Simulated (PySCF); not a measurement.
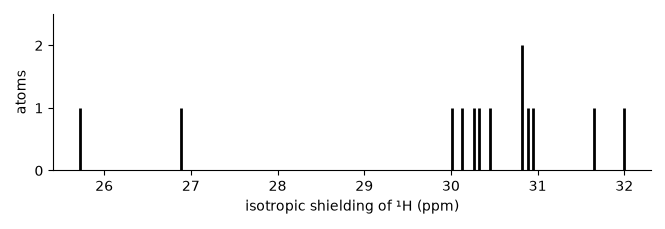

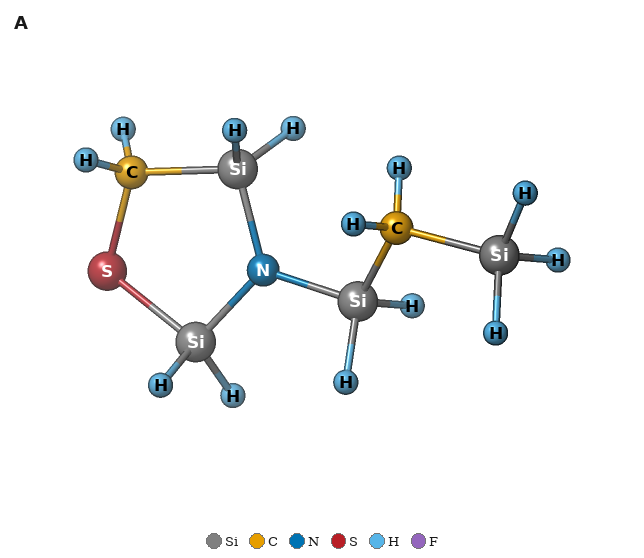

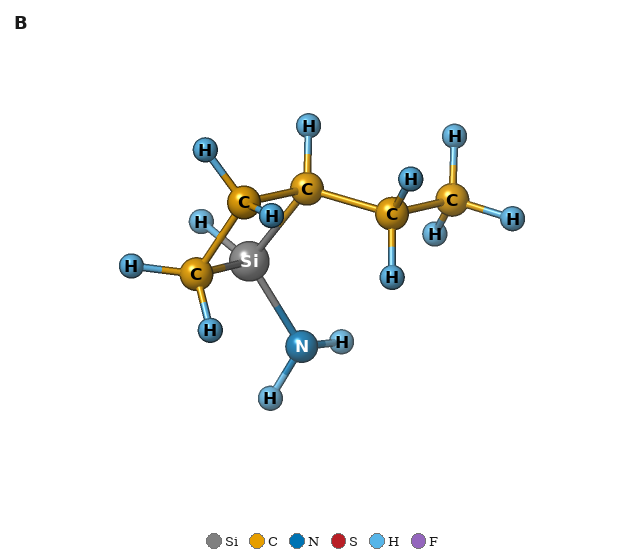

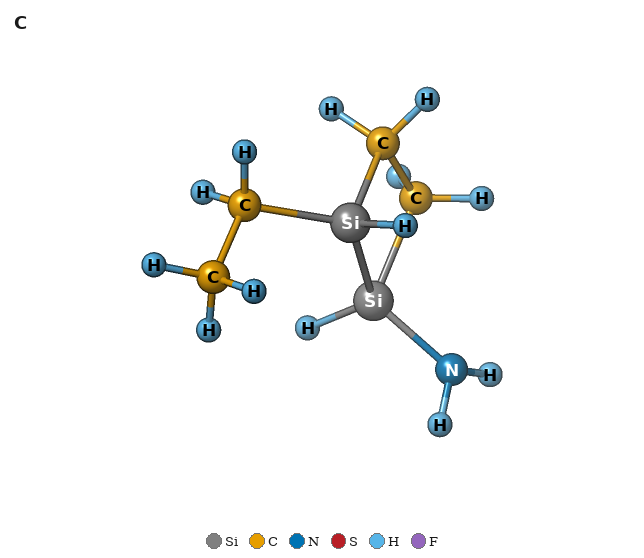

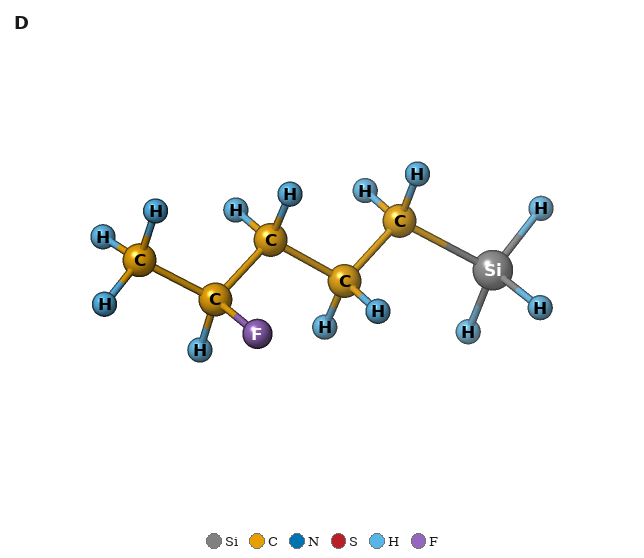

The sticks are computed shieldings of one of the molecules, for one fixed geometry (GFN2-xTB) with near-equal lines merged to their mean. Low shielding means a high chemical shift. Method: GIAO PBE0/pcSseg-1 NMR shielding, non-relativistic, gas phase (PySCF 2.14.0).

Which molecule gives this pattern?

C, `CC[Si@@H]1CC[Si@H]1N`. Its 13 H atoms give lines at 25.73, 26.89, 30.01, 30.13, 30.27, 30.32, 30.45, 30.82 (2 atoms), 30.89, 30.95, 31.65, 31.99 ppm.

The geometry is semi-empirical. Around Si such bond lengths and angles can be off by a tenth of an ångström or more and by several degrees, and values that hang on the shape move with them.

Time and hardware: 4 timed runs behind this (PBE0/pcSseg-1 NMR shielding; inputs of 20 to 21 atoms) took 63 s to 2 min of wall time each, on one thread of Arm Neoverse N1 or Intel Xeon at 2.5 GHz. The hosts were shared with other jobs.
